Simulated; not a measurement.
# Calculations on C₃H₇NO₂S

Part 1: Relaxation

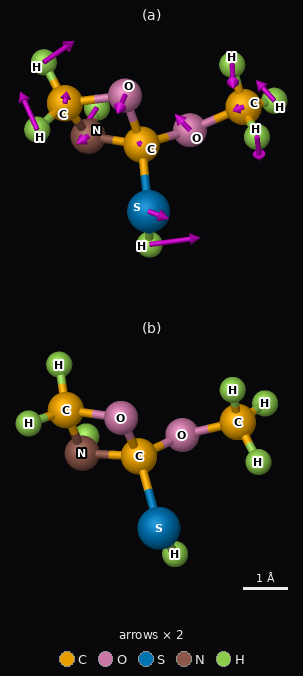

The structure of C$_{3}$H$_{7}$NO$_{2}$S before (top) and after (bottom) a relaxation, at one scale. The purple arrows give the displacements, 2 times their true length.

The picture is a ball-and-stick view, seen face on.

The run was meant to prepare an end point of a later path (torsion) calculation, from a guessed geometry; whether the relaxed structure still is that end point isn't judged here.

Computed with RKS BLYP/def2-SVP. (no spin polarisation; force threshold 0.015 eV/Å; at most 40 steps)

Question: Summarise the run.

Answer: The largest move after the best rigid fit is that of an H atom, 0.59 Å. By element the largest moves are H 0.59 Å, O 0.33 Å, S 0.26 Å, N 0.18 Å, C 0.15 Å. Among the contacts that change: C–S 1.714 → 1.896 Å, C–H 1.015 → 1.106 Å, C–O 1.453 → 1.390 Å, H–S 1.307 → 1.365 Å. Bond angles that change, for instance: S–C–O 117.9° → 106.6°, C–N–H 108.8° → 114.5°, C–S–H 99.7° → 94.4°. Among other motions, torsion angles change about C–N by about 25°, C–O by about 25°, C–O by about 25°. Over 10 accepted moves (11 points after the start) the energy falls by 26.7 kcal/mol. The largest force component goes from 5 to 0.01 eV/Å. The line search rejected the trial step at point 3 of the run, counted from 0.

Part 2: Relaxation

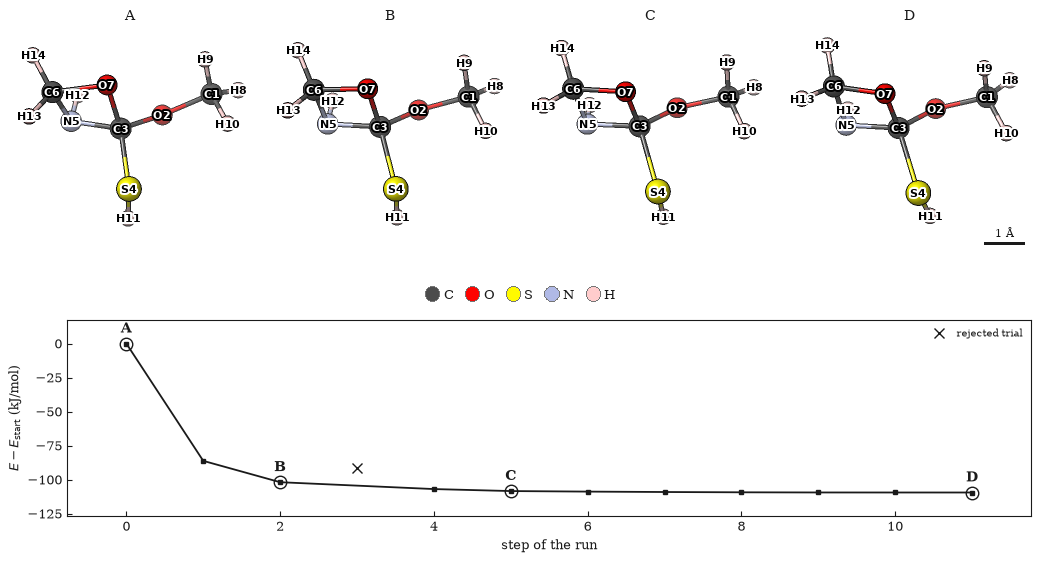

Frames of a relaxation of C3H7NO2S, marked on the history of the run. A ball-and-stick model, seen at a tilt.

The run was meant to prepare an end point of a later path (torsion) calculation, from a guessed geometry; whether the relaxed structure still is that end point isn't judged here.

Computed with RKS BLYP/def2-SVP. Settings: no spin polarisation; force threshold 0.015 eV/Å; at most 40 steps.

**Describe the path.**

After 10 accepted moves (11 points after the start) the energy has fallen by 109.4 kJ/mol. Largest force component: 4.7 eV/Å at the start, 0.0098 eV/Å at the end. The line search rejected the trial step at point 3 of the run, counted from 0. H11 moves most after the best rigid fit: 0.57 Å. By element the largest moves are H 0.57 Å, O 0.33 Å, S 0.27 Å, N 0.18 Å, C 0.15 Å. Near-neighbour distances that change, for instance: C3–S4 1.714 → 1.897 Å, C1–H9 1.015 → 1.110 Å, O2–C3 1.453 → 1.390 Å, S4–H11 1.307 → 1.365 Å. Among the angles between lasting bonds that change: S4–C3–O7 117.9° → 106.7°, C6–N5–H12 108.8° → 114.5°, C3–S4–H11 99.7° → 94.3°. Among other motions, torsion angles change about N5–C6 by about 25°, C6–O7 by about 25°, C3–O7 by about 25°. The run took 41 s on 2 threads of Arm Neoverse V2, with other jobs on the host, peak memory 0.19 GiB. From step 0 to 2: H9 moves most (0.26 Å), energy −101.9 kJ/mol. From step 2 to 5: H11 moves most (0.18 Å), energy −6.51 kJ/mol. From step 5 to 11: H atoms move most (0.21 Å), energy −1.06 kJ/mol.

Part 3: Path

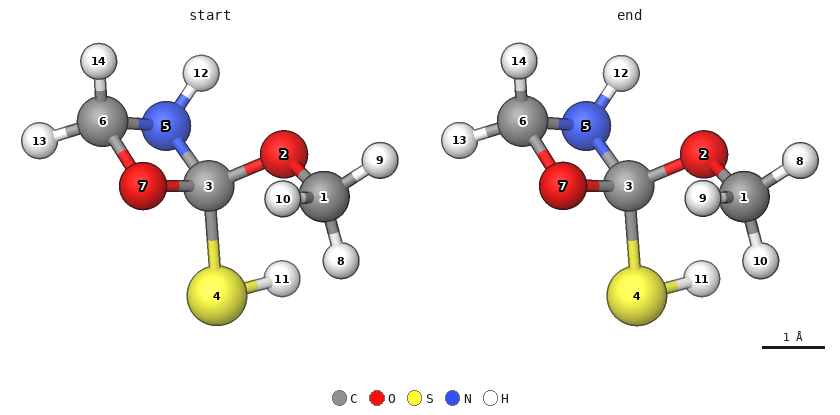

The two relaxed end points of a path for C3H7NO2S. Style: ball-and-stick. Shown from a free direction.

Computed with RKS BLYP/def2-SVP.

The input:
```yaml
crystal:
  periodic: [false, false, false]
  atoms:
    - { symbol: C, position_ang: [1.118464, -1.614279, 0.680959] }
    - { symbol: O, position_ang: [0.825656, -0.636559, -0.334706] }
    - { symbol: C, position_ang: [-0.386371, 0.03688, -0.234033] }
    - { symbol: S, position_ang: [-1.8865, -1.117817, -0.340128] }
    - { symbol: "N", position_ang: [-0.393712, 1.209768, -1.107256] }
    - { symbol: C, position_ang: [-0.460643, 2.022699, 0.12648] }
    - { symbol: O, position_ang: [-0.5604, 0.831845, 0.957739] }
    - { symbol: H, position_ang: [0.38995, -2.450506, 0.652637] }
    - { symbol: H, position_ang: [2.13632, -1.986986, 0.463677] }
    - { symbol: H, position_ang: [1.096276, -1.14945, 1.688639] }
    - { symbol: H, position_ang: [-1.454792, -1.746416, -1.472845] }
    - { symbol: H, position_ang: [0.493681, 1.28532, -1.620987] }
    - { symbol: H, position_ang: [-1.374125, 2.651797, 0.212865] }
    - { symbol: H, position_ang: [0.443196, 2.634504, 0.355659] }
basis:
  gaussian: { orbitals: def2-SVP }
hamiltonian:
  xc: blyp
neb:
  order_check: false
  images: 9
  f_tol: 0.03
  max_iterations: 43
  initial_path: idpp
  final_atoms:
    - { symbol: C, position_ang: [1.10574919, -1.64322836, 0.63006525] }
    - { symbol: O, position_ang: [0.75606509, -0.68863643, -0.38982153] }
    - { symbol: C, position_ang: [-0.40701008, 0.04769571, -0.19530715] }
    - { symbol: S, position_ang: [-1.96235149, -1.03414208, -0.10646309] }
    - { symbol: "N", position_ang: [-0.44878997, 1.18786945, -1.11000859] }
    - { symbol: C, position_ang: [-0.35039924, 2.04597924, 0.09089085] }
    - { symbol: O, position_ang: [-0.42146671, 0.89130635, 0.97485481] }
    - { symbol: H, position_ang: [2.07531177, -2.07761499, 0.32474021] }
    - { symbol: H, position_ang: [1.21232182, -1.14142099, 1.61425351] }
    - { symbol: H, position_ang: [0.33767904, -2.43951708, 0.71211435] }
    - { symbol: H, position_ang: [-1.67706799, -1.71830051, -1.25262655] }
    - { symbol: H, position_ang: [0.3853062, 1.19897775, -1.7106108] }
    - { symbol: H, position_ang: [-1.21874916, 2.72442129, 0.24304497] }
    - { symbol: H, position_ang: [0.60040154, 2.61741067, 0.20357376] }
```

Launched with:
```bash
dft run input.yaml --threads 2 --pin off --max-ram 3072MiB --backend cpu --events-out ev --progress --plain --runs-dir out
```

### Predict the minimum-energy path and its barrier.

The two ends have the same energy, and the highest point, image 5, lies 1.63 kcal/mol above the start. The motion is a rotation about the C1–O2 bond by about 120°. No bond forms or breaks between the ends. Bond angles that change up to the highest image, for instance: O2–C1–H9 106.1° → 108.3°. The band converged in 6 iterations, with a climbing image at the top.

Energies of the converged images:

| image | path (Å) | E (kcal/mol) |
| --- | --- | --- |
| 0 | 0.00 | 0.00 |
| 1 | 0.36 | 0.13 |
| 2 | 0.73 | 0.46 |
| 3 | 1.09 | 0.96 |
| 4 | 1.45 | 1.43 |
| 5 | 1.82 | 1.63 |
| 6 | 2.18 | 1.43 |
| 7 | 2.53 | 0.96 |
| 8 | 2.89 | 0.46 |
| 9 | 3.25 | 0.11 |
| 10 | 3.61 | 0.00 |

The geometry at the top of the path:

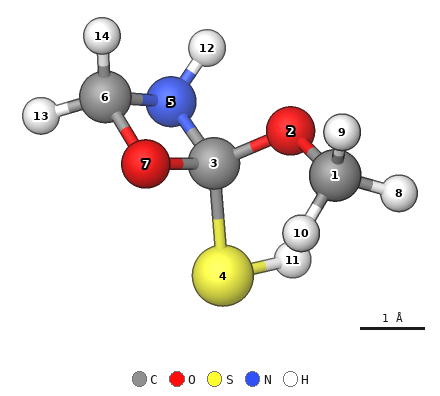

The run took 3.1 min on 2 threads of Arm Neoverse V2, on a shared host, peak memory 0.19 GiB.
